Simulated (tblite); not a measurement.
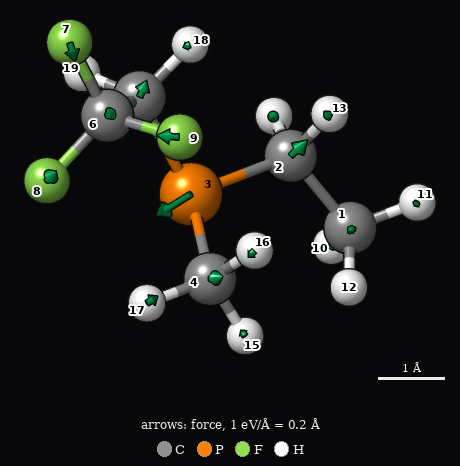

Starting geometry of C5H10F3P with the computed forces as green arrows. Style: ball-and-stick. Shown from a free direction.

Method: GFN2-xTB geometry optimisation, gas phase in tblite. 

Question: What follows when this structure is relaxed?

Answer: It isn't relaxed: the largest force vector, on the P atom, is 3.91 eV/Å. The final displacements have little in common with the starting forces (cosine between the two patterns 0.17). Over 181 geometry steps the energy falls by 1.192 eV. An F atom moves most after the best rigid fit: 1.77 Å. By element the largest moves are F 1.77 Å, H 1.27 Å, C 0.65 Å, P 0.28 Å. Some distances before and after: C–P 1.818 → 1.864 Å, C–F 1.384 → 1.343 Å, C–H 1.132 → 1.094 Å, C–F 1.362 → 1.339 Å. Bond angles that change, for instance: C–P–C 112.9° → 98.9°, C–P–C 106.5° → 95.0°, C–P–C 109.1° → 98.1°. Groups turn about C–P by about 65°, C–C by about 30°.

The GFN2-xTB geometry optimisation behind this (19 atoms in its input) took 1.1 s of wall time on one thread of Arm Neoverse V2, with a peak memory of 0.18 GiB. The host was shared with other jobs, which can slow a run.
